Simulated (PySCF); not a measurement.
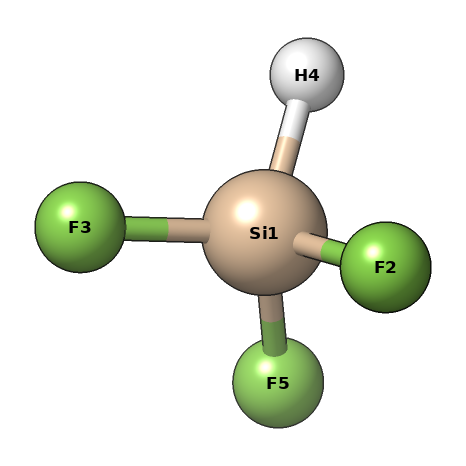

Numbered structure. Computed geometry: PBE0-D4/def2-TZVP optimisation. No frequency run is at hand to confirm it as a minimum.

Estimate the angles F2–Si1–F3, F2–Si1–H4.

```tsv
angle	degrees
F2–Si1–F3	108.3
F2–Si1–H4	110.6
```

Cost: the PBE0-D4/def2-TZVP relaxation behind this (5 atoms in its input) took 65 s of wall time on 4 threads of Arm Neoverse V2. The host was shared with other jobs.
